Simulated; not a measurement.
## Electronic structure of C2H2Cl2FSi (SMILES [CH]=C[Si](F)(Cl)Cl) (doublet) in real space

```xyz
8

C     0.9445   -1.5171    0.4933
C    -0.1827   -0.9903    0.1027
Si   -0.2788    0.8215   -0.2216
F     1.1381    1.4702    0.0576
Cl   -0.7716    1.2086   -2.1517
Cl   -1.6288    1.7260    0.9940
H     1.9488   -1.1785    0.7081
H    -1.0773   -1.5977   -0.0383
```

Geometry: PBE0-D4/def2-TZVP.

All numbers below come from an electronic-structure code, UKS PBE0-D4/def2-TZVPP.

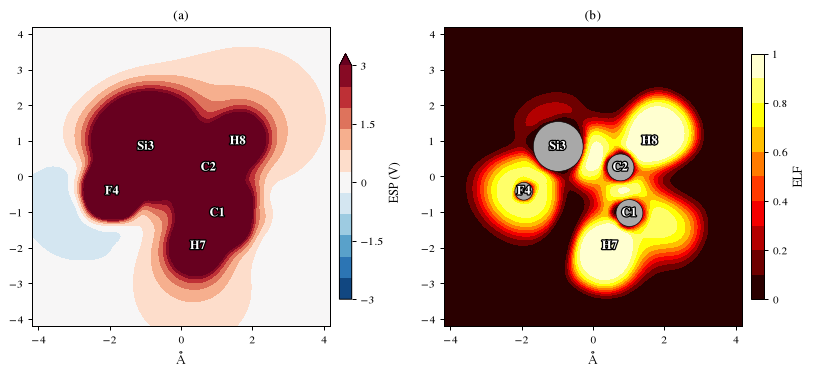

Figure 1. (a) electrostatic potential; (b) ELF on the plane of atoms C1, C2 and H8. Grey discs cover the atomic cores in the ELF map.

What does the map show?

Answer. The plane passes through C, Si, F and H nuclei.
C–C (1.30 Å): the ELF peaks at about 0.90 between the atoms; a multiple bond.
Si–F (1.58 Å): the ELF peaks at about 0.85 in the valence shell of F, 0.6 Å from its nucleus, and is about 0.45 at the midpoint.
C–Si (1.84 Å): the ELF peaks at about 0.95 between the atoms: localised, covalent bonding.
C–H (1.08 Å): the ELF climbs to about 1 towards the hydrogen, as it does in any bond to H: a covalent bond by its length.
The ELF also peaks beside C1 and F4, away from the bonds: non-bonding electrons, paired or unpaired.
In this plane, outside the dense part of the molecule, the potential is most negative (−0.7 V) near F4.

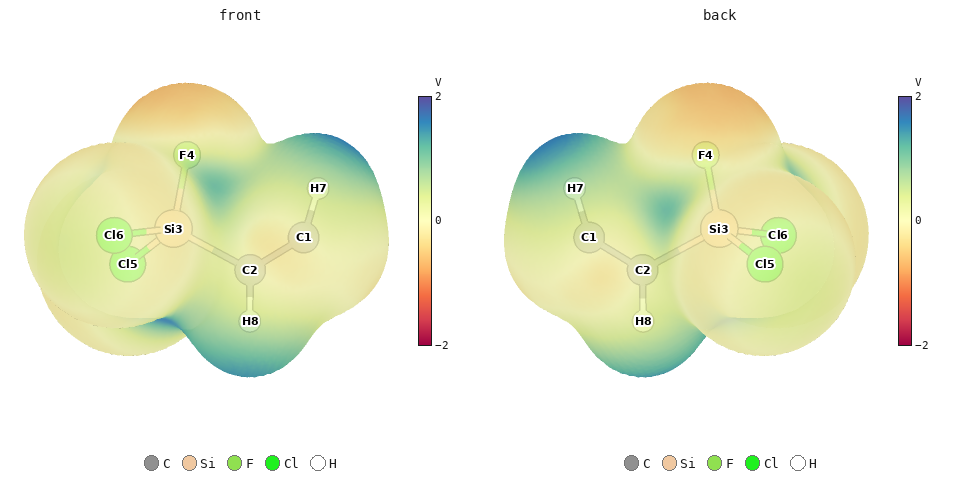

Figure 2. The electrostatic potential painted on the density surface at 0.002 e/bohr³, seen from the front and from behind; the colour scale runs from red (negative) to blue (positive).

Which sites attract a positive test charge, and which a negative one?

Answer. A positive charge is drawn to the negative regions and a negative charge to the positive ones. The most negative region (about −0.6 V) lies over F4, the most positive (about +1.6 V) over Si3 and H7. Cl5 shows a σ-hole: about +0.4 V at the tip opposite its bond, against about −0.1 V on its flanks. Cl6 shows a σ-hole: about +0.4 V at the tip opposite its bond, against about −0.1 V on its flanks.

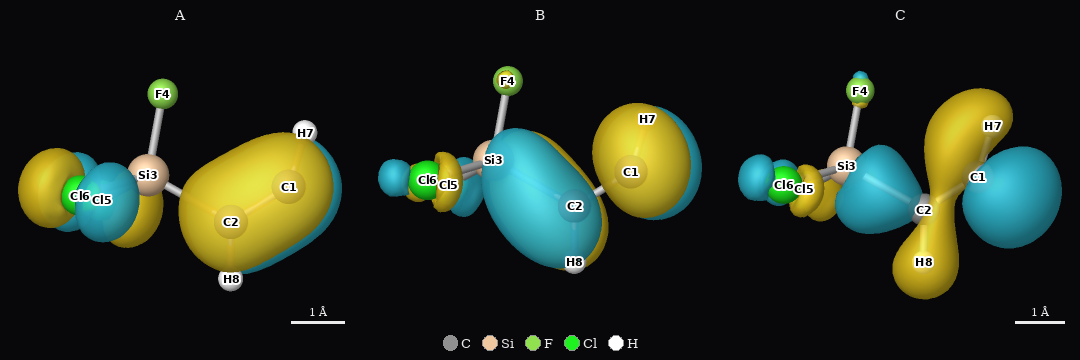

Figure 3. Three frontier orbitals at ±0.1 Å⁻³ᐟ² (yellow and cyan are the two phases), in no order.

Order the three orbitals by energy and name them. All are α orbitals.

Answer. A is the HOMO−1 (α) (−8.96 eV). It lies mainly on C1 (about 40 %), C2 (about 30 %), Cl6 (about 10 %) and Cl5 (about 10 %); π-bonding across C1–C2. C is the HOMO (α) (−7.20 eV). By Hirshfeld shares it lies mainly on C1 (about 55 %), C2 (about 15 %), Si3 (about 10 %) and H7 (about 5 %). B is the LUMO (α) (−1.20 eV). It lies mainly on C1 (about 40 %), C2 (about 30 %) and Si3 (about 15 %); π-antibonding (π*) across C1–C2.

What is the gap between the highest occupied and lowest empty α orbitals?

Answer. 6.00 eV between the orbital energies.

The PBE0-D4/def2-TZVPP single point behind this (8 atoms in its input) needed 25 s on 2 threads (processor not recorded). The command was `dft run in.yaml --threads 2 --pin off --events-out ev --progress --plain --max-ram 32768MiB --backend cpu`. The program was a development build.
